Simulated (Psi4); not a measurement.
GeHF$_{2}$: single-point calculation

System: GeHF$_{2}$, multiplicity 2, SMILES [F][GeH][F].
Method: HF/STO-3G, UHF (Psi4 1.11).

The geometry comes from this level: PBE0-D4/def2-TZVP.

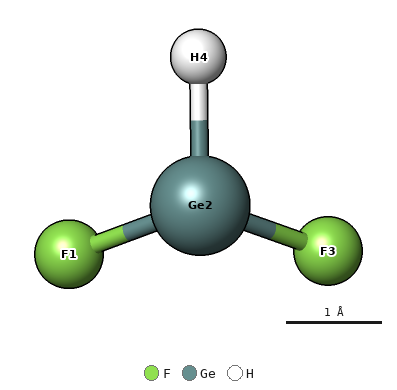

Figure 1. The structure as given in the input (ball-and-stick view, seen at a tilt; atoms are numbered from 1 in the order of the input). Sticks mark near contacts.

## Input (f2geh.json)
```
{
  "schema_name": "qcschema_input",
  "schema_version": 1,
  "molecule": {
    "schema_name": "qcschema_molecule",
    "schema_version": 2,
    "symbols": ["F", "Ge", "F", "H"],
    "geometry": [-0.47299845, -0.0952422, 2.93266597, 0.94372923, -0.16346131, -0.0179524, -0.84432963, -2.33343382, -1.69470639, 0.47847865, 2.47818684, -1.25817965],
    "molecular_charge": 0,
    "molecular_multiplicity": 2,
    "fix_symmetry": "c1",
    "fix_com": true,
    "fix_orientation": true
  },
  "driver": "energy",
  "model": {
    "method": "hf",
    "basis": "STO-3G"
  },
  "keywords": {
    "reference": "uhf",
    "puream": true,
    "e_convergence": 1e-09,
    "d_convergence": 1e-08,
    "scf_type": "pk",
    "maxiter": 200,
    "scf_properties": ["LOWDIN_CHARGES", "QUADRUPOLE", "WIBERG_LOWDIN_INDICES"]
  }
}
```

Command:
```bash
psi4 --qcschema f2geh.json -n 1 --memory 1600MB
```

## Log
```
Psi4 1.11 release

   => Loading Basis Set <=

    Name: STO-3G
    Role: ORBITAL
    Keyword: BASIS

         ---------------------------------------------------------
                                   SCF
                              UHF Reference
                        1 Threads,   1525 MiB Core
         ---------------------------------------------------------

  ==> Geometry <==

    Molecular point group: c1
    Full point group: C1

    Geometry (in Bohr), charge = 0, multiplicity = 2:

       Center              X                  Y                   Z               Mass
    ------------   -----------------  -----------------  -----------------  -----------------
         F           -0.472998450000    -0.095242200000     2.932665970000    18.998403162730
         GE           0.943729230000    -0.163461310000    -0.017952400000    73.921177761000
         F           -0.844329630000    -2.333433820000    -1.694706390000    18.998403162730
         H            0.478478650000     2.478186840000    -1.258179650000     1.007825032230

  Running in c1 symmetry.

  Rotational constants: A =      0.36961  B =      0.19544  C =      0.16743 [cm^-1]
  Rotational constants: A =  11080.72042  B =   5859.21427  C =   5019.38014 [MHz]
  Nuclear repulsion =  206.082072830856561

  Charge       = 0
  Multiplicity = 2
  Electrons    = 51
  Nalpha       = 26
  Nbeta        = 25

  ==> Algorithm <==

  SCF Algorithm Type is PK.
  DIIS enabled.
  MOM disabled.
  Fractional occupation disabled.
  Guess Type is SAD.
  Energy threshold   = 1.00e-09
  Density threshold  = 1.00e-08
  Integral threshold = 1.00e-12

  ==> Primary Basis <==

  Basis Set: STO-3G
    Blend: STO-3G
    Number of shells: 15
    Number of basis functions: 29
    Number of Cartesian functions: 30
    Spherical Harmonics?: true
    Max angular momentum: 2

  ==> Integral Setup <==

  Using in-core PK algorithm.
   Calculation information:
      Number of atoms:                   4
      Number of AO shells:              15
      Number of primitives:             45
      Number of atomic orbitals:        30
      Number of basis functions:        29

      Integral cutoff                 1.00e-12
      Number of threads:                 1

  Performing in-core PK
  Using 189660 doubles for integral storage.
  We computed 6396 shell quartets total.
  Whereas there are 7260 unique shell quartets.

  ==> DiskJK: Disk-Based J/K Matrices <==

    J tasked:                  Yes
    K tasked:                  Yes
    wK tasked:                  No
    Memory [MiB]:             1144
    Schwarz Cutoff:          1E-12

  Minimum eigenvalue in the overlap matrix is 3.5650612494E-01.
  Reciprocal condition number of the overlap matrix is 2.0676633179E-01.
    Using symmetric orthogonalization.

  ==> Pre-Iterations <==

  SCF Guess: Superposition of Atomic Densities via on-the-fly atomic UHF (no occupation information).

   -------------------------
    Irrep   Nso     Nmo
   -------------------------
     A         29      29
   -------------------------
    Total      29      29
   -------------------------

  ==> Iterations <==

                        Total Energy        Delta E     RMS |[F,P]|

   @UHF iter SAD: -2244.79191846983895   -2.24479e+03   0.00000e+00
   @UHF iter   1: -2248.19107707933517   -3.39916e+00   1.82757e-02 ADIIS/DIIS
   @UHF iter   2: -2248.36624299080950   -1.75166e-01   2.66330e-03 ADIIS/DIIS
   @UHF iter   3: -2248.37512797976115   -8.88499e-03   1.02446e-03 ADIIS/DIIS
   @UHF iter   4: -2248.37730707599667   -2.17910e-03   4.90021e-04 ADIIS/DIIS
   @UHF iter   5: -2248.37796035044175   -6.53274e-04   1.15335e-04 ADIIS/DIIS
   @UHF iter   6: -2248.37799346695056   -3.31165e-05   5.48139e-05 DIIS
   @UHF iter   7: -2248.37800305146902   -9.58452e-06   1.91934e-05 DIIS
   @UHF iter   8: -2248.37800400689457   -9.55426e-07   6.52083e-06 DIIS
   @UHF iter   9: -2248.37800413623017   -1.29336e-07   2.70912e-06 DIIS
   @UHF iter  10: -2248.37800416113942   -2.49092e-08   9.91018e-07 DIIS
   @UHF iter  11: -2248.37800416434447   -3.20506e-09   3.88173e-07 DIIS
   @UHF iter  12: -2248.37800416481923   -4.74756e-10   1.12129e-07 DIIS
   @UHF iter  13: -2248.37800416484970   -3.04681e-11   4.86448e-08 DIIS
   @UHF iter  14: -2248.37800416485334   -3.63798e-12   1.27302e-08 DIIS
   @UHF iter  15: -2248.37800416485607   -2.72848e-12   2.71050e-09 DIIS
  Energy and wave function converged.

  ==> Post-Iterations <==

   @Spin Contamination Metric:   7.132788413E-03
   @S^2 Expected:                7.500000000E-01
   @S^2 Observed:                7.571327884E-01
   @S   Expected:                5.000000000E-01
   @S   Observed:                5.000000000E-01

    Orbital Energies [Eh]
    ---------------------

    Alpha Occupied:

       1A   -400.558907     2A    -50.403674     3A    -45.468933
       4A    -45.466460     5A    -45.466158     6A    -25.827835
       7A    -25.827666     8A     -6.502344     9A     -4.547125
      10A     -4.541497    11A     -4.540151    12A     -1.432160
      13A     -1.416995    14A     -0.681355    15A     -0.680889
      16A     -0.679556    17A     -0.677752    18A     -0.677659
      19A     -0.632032    20A     -0.503086    21A     -0.476898
      22A     -0.471708    23A     -0.433487    24A     -0.399027
      25A     -0.387662    26A     -0.257342

    Alpha Virtual:

      27A      0.421336    28A      0.453318    29A      0.489996

    Beta Occupied:

       1A   -400.557082     2A    -50.401503     3A    -45.465842
       4A    -45.465517     5A    -45.464516     6A    -25.824491
       7A    -25.824329     8A     -6.495980     9A     -4.540067
      10A     -4.538790    11A     -4.531853    12A     -1.414362
      13A     -1.399195    14A     -0.679695    15A     -0.677235
      16A     -0.675802    17A     -0.675061    18A     -0.672093
      19A     -0.587937    20A     -0.476560    21A     -0.449160
      22A     -0.428195    23A     -0.405970    24A     -0.384703
      25A     -0.366840

    Beta Virtual:

      26A      0.156409    27A      0.473008    28A      0.482622
      29A      0.537260

    Final Occupation by Irrep:
              A
    DOCC [    25 ]
    SOCC [     1 ]
    NA   [    26 ]
    NB   [    25 ]

  @UHF Final Energy: -2248.37800416485607

   => Energetics <=

    Nuclear Repulsion Energy =            206.0820728308565606
    One-Electron Energy =               -3571.5590207282648407
    Two-Electron Energy =                1117.0989437325520157
    Total Energy =                      -2248.3780041648560655

  UHF NO Occupations:
  HONO-2 :   24  A 1.9986562
  HONO-1 :   25  A 1.9981786
  HONO-0 :   26  A 1.0000000
  LUNO+0 :   27  A 0.0018214
  LUNO+1 :   28  A 0.0013438
  LUNO+2 :   29  A 0.0004039

Computation Completed

Properties will be evaluated at   0.000000,   0.000000,   0.000000 [a0]

Properties computed using the SCF density matrix

 Multipole Moments:

 ------------------------------------------------------------------------------------
     Multipole            Electronic (a.u.)      Nuclear  (a.u.)        Total (a.u.)
 ------------------------------------------------------------------------------------

 L = 1.  Multiply by 2.5417464519 to convert [e a0] to [Debye]
 Dipole X            :        -18.1692153           18.8218613            0.6526459
 Dipole Y            :         24.8274654          -24.6106593            0.2168062
 Dipole Z            :         -9.4662946            9.3089798           -0.1573149
 Magnitude           :                                                    0.7054783

 L = 2.  Multiply by 1.3450342976 to convert [e a0^2] to [Debye ang]
 Quadrupole XX       :        -53.7581564           37.1585178          -16.5996385
 Quadrupole XY       :        -15.2762295           14.3864671           -0.8897624
 Quadrupole XZ       :          0.8761536           -0.7504634            0.1256902
 Quadrupole YY       :        -74.6985683           56.0822974          -18.6162709
 Quadrupole YZ       :        -30.7629394           30.0524453           -0.7104941
 Quadrupole ZZ       :       -124.7326651          104.8463642          -19.8863009
 Traceless XX        :         30.6383069          -28.8705420            1.7677649
 Traceless YY        :          9.6978949           -9.9467624           -0.2488675
 Traceless ZZ        :        -40.3362018           38.8173044           -1.5188974

 ------------------------------------------------------------------------------------
  Lowdin Charges: (a.u.)
   Center  Symbol    Alpha    Beta     Spin     Total
       1     F     4.67066  4.57866  0.09200 -0.24931
       2    GE    16.05262 15.31283  0.73979  0.63455
       3     F     4.67066  4.57865  0.09200 -0.24931
       4     H     0.60607  0.52986  0.07621 -0.13593

  Total alpha = 26.00000, Total beta = 25.00000, Total charge =  0.00000

  Wiberg Bond Indices using Orthogonal Lowdin Orbitals:

  Total Bond Index:
  Irrep: 1 Size: 4 x 4

                 1                   2                   3                   4

    1     0.00000000000000     0.99217594896138     0.05580971434944     0.03131576991045
    2     0.99217594896138     0.00000000000000     0.99219426128014     0.91308241664654
    3     0.05580971434944     0.99219426128014     0.00000000000000     0.03131688918097
    4     0.03131576991045     0.91308241664654     0.03131688918097     0.00000000000000

  Alpha Contribution:
  Irrep: 1 Size: 4 x 4

                 1                   2                   3                   4

    1     0.00000000000000     0.44347391032602     0.02597932691237     0.01393174316126
    2     0.44347391032602     0.00000000000000     0.44347826021916     0.44963317334758
    3     0.02597932691237     0.44347826021916     0.00000000000000     0.01393295271541
    4     0.01393174316126     0.44963317334758     0.01393295271541     0.00000000000000

  Beta Contribution:
  Irrep: 1 Size: 4 x 4

                 1                   2                   3                   4

    1     0.00000000000000     0.54870203863536     0.02983038743707     0.01738402674919
    2     0.54870203863536     0.00000000000000     0.54871600106098     0.46344924329895
    3     0.02983038743707     0.54871600106098     0.00000000000000     0.01738393646556
    4     0.01738402674919     0.46344924329895     0.01738393646556     0.00000000000000

  Atomic Valences:

 #  #
 Irrep: 1
      1:    1.079301433221274
      2:    2.897452626888061
      3:    1.079320864810553
      4:    0.975715075737958

	total time  =          0 seconds =       0.00 minutes

    Psi4 run time: 0:00:00.44
```

## File result.json
```
{
 "driver": "energy",
 "model": {
  "method": "hf",
  "basis": "STO-3G"
 },
 "success": true,
 "return_result": -2248.378004164856,
 "properties": {
  "calcinfo_nbasis": 29,
  "calcinfo_nmo": 29,
  "calcinfo_nalpha": 26,
  "calcinfo_nbeta": 25,
  "calcinfo_natom": 4,
  "nuclear_repulsion_energy": 206.08207283085656,
  "return_energy": -2248.378004164856,
  "scf_one_electron_energy": -3571.559020728265,
  "scf_two_electron_energy": 1117.098943732552,
  "scf_dipole_moment": [0.6526459471731876, 0.2168061840364537, -0.1573148731412637],
  "scf_total_energy": -2248.378004164856,
  "scf_iterations": 15
 }
}
```

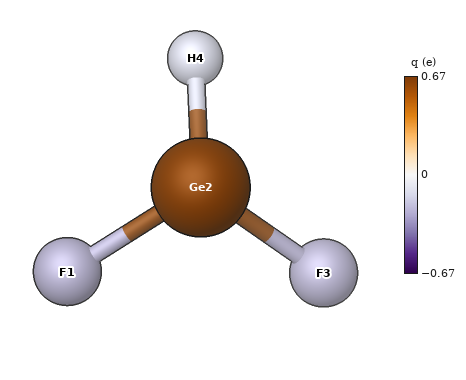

Figure 2. Löwdin charges, as the colour of each atom (ball-and-stick view, seen on its broad side; atoms are numbered from 1 in the order of the input). By element: F −0.25, Ge +0.63 and H −0.14 e.

## Key numbers

| quantity | value |
| --- | --- |
| outcome | converged |
| total energy | −2248.378004 hartree |
| basis functions | 29 |
| ⟨S²⟩ | 0.757 |
| dipole moment | 1.79 D |
| hardware | 1 thread of INTEL XEON PLATINUM @ 2.30GHz (Emerald Rapids), 24 GiB of memory available, shared host |
| wall time | 1.1 s |
| peak memory | 0.2 GiB |
